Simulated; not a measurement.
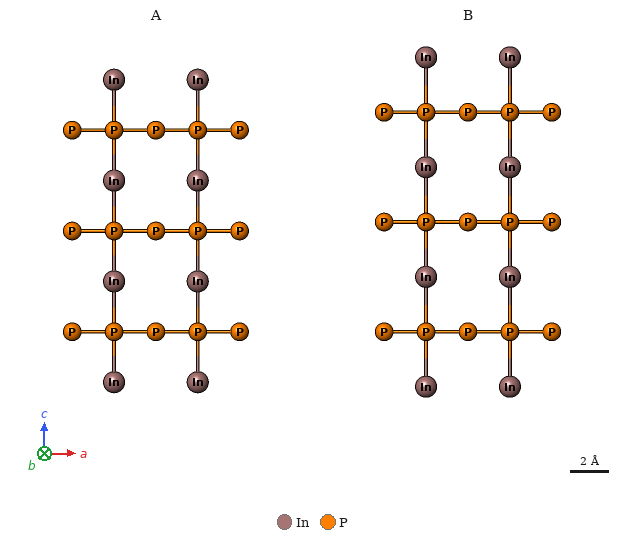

Two geometries of crystalline InP₃ (a generated structure, set up in P4/mmm), drawn at one scale. One is the start of a relaxation, the other its converged end. A ball-and-stick model of the cell of the calculation, repeated 1 × 1 × 2 with one cell outlined, seen along the b axis.

Level of theory: DFT PBE, scalar-relativistic, plane waves, PAW. Set-up: plane-wave cutoff 420 eV; k-point mesh 10 × 10 × 10; occupations gaussian; smearing width 0.1 eV; no spin polarisation; cell and atoms relaxed; force threshold 0.01 eV/Å; at most 80 steps.

**Which geometry has the lower energy?**

Structure B is the relaxed one. The energy falls by 62.3 meV per cell of the calculation in 6 accepted moves (8 points after the start). All forces vanish by symmetry, so only the cell relaxes. The pressure goes from 1.86 to 0.02 GPa. At 2 points the geometry stayed and the basis and grid were re-selected for the new cell (energy shift of 3.2 meV per cell of the calculation at most each time). The atoms keep their places relative to the cell (all moves are under 0.005 Å). The drawn cell changes as follows: a = b 4.458 → 4.467 Å (+0.2 %), c 5.373 → 5.849 Å (+8.9 %); the volume changes by +9.3 %. Some distances before and after: In–P 2.686 → 2.924 Å, P–P 2.229 → 2.234 Å. The space group stays P4/mmm (No. 123).

Cost: the PBE cell relaxation behind this (4 atoms in its input) took 1.9 min on one thread of Intel Xeon Platinum 8488C (Sapphire Rapids), with a peak memory of 0.56 GiB. Command: `dft run input.yaml --threads 1 --pin off --max-ram 2560MiB --backend cpu --events-out ev --progress --plain --runs-dir out`. The host was shared with other jobs. The program was a development build.
